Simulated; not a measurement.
**Single-point calculation of C₂H₅GaS**

C₂H₅GaS, SMILES [CH3][Ga]1[CH2][S]1, set up with RKS PBE-QIDH/def2-TZVP.

The geometry comes from this level: PBE0-D4/def2-TZVP.

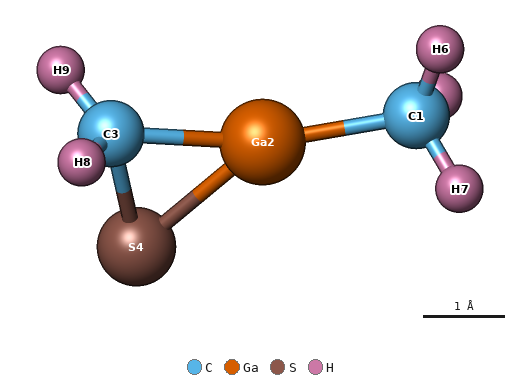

Figure 1. The input geometry (ball-and-stick view, seen at an oblique angle; atoms are numbered from 1 in the order of the input). Sticks mark near contacts. Bond lengths as drawn: C–Ga 1.93 to 1.94 Å, C–H 1.09 Å, C–S 1.89 Å and Ga–S 2.18 Å.

**The input**
```yaml
crystal:
  periodic: [false, false, false]
  atoms:
    - {symbol: C, position_ang: [-0.786556, 1.664263, 0.305287]}
    - {symbol: Ga, position_ang: [-0.082547, -0.111648, -0.003308]}
    - {symbol: C, position_ang: [1.101038, -1.600678, -0.340568]}
    - {symbol: S, position_ang: [-0.681846, -2.196319, -0.171801]}
    - {symbol: H, position_ang: [-1.269810, 1.690832, 1.283218]}
    - {symbol: H, position_ang: [-0.000437, 2.417298, 0.269583]}
    - {symbol: H, position_ang: [-1.538264, 1.887333, -0.453333]}
    - {symbol: H, position_ang: [1.509708, -1.769293, -1.332616]}
    - {symbol: H, position_ang: [1.748715, -1.981788, 0.443548]}
basis:
  gaussian: {orbitals: def2-TZVP, point_charges: [{charge: 1.00, position_ang: [4.725, 0.900, 0.477]}]}
hamiltonian: {xc: {name: PBE-QIDH}}
accuracy: high
scf: {lower_state_search: off}
charge: 1
```

Machine: 2 threads of Arm Neoverse V1, 23 GiB of memory available, shared host.

Command:
```bash
dft run in.yaml --threads 2 --pin off --events-out ev --progress --plain --max-ram 4352MiB
```

**Output**
```
Error: YAML parse error: error: line 18 column 1: unknown field `charge`, expected one of crystal, accuracy, basis, kpoints, hamiltonian, magnetization, projection, total_charge, correlation, batch, efield, external_charges, scf, relax, neb, saddle, md, ramp, phonons, dielectric, real_time, elastic, magnetic_configurations, gw, evaluate, workflow, output, checkpoint, execution
  --> <input>:18:1
   |
16 | accuracy: high
17 | scf: {lower_state_search: off}
18 | charge: 1
   | ^ unknown field `charge`, expected one of crystal, accuracy, basis, kpoints, hamiltonian, magnetization, projection, total_charge, correlation, batch, efield, external_charges, scf, relax, neb, saddle, md, ramp, phonons, dielectric, real_time, elastic, magnetic_configurations, gw, evaluate, workflow, output, checkpoint, execution
```

**What the run reported**

| quantity | value |
| --- | --- |
| outcome | refused by the program |

A setting was made wrong on purpose: key. The program refused the input: “YAML parse error: error: line 18 column 1: unknown field `charge`, expected one of crystal, accuracy, basis, kpoints, hamiltonian, magnetization, projection, total_charge, correlation, batch, efield, external_charges, scf, relax, neb, saddle, md, ramp, phonons, dielectric, real_time, elastic, magnetic_configurations, …”

The run behind this (9 atoms in its input) lasted 0.05 s of wall time on 2 threads of Arm Neoverse V1. The machine was shared, and the program was a development build.
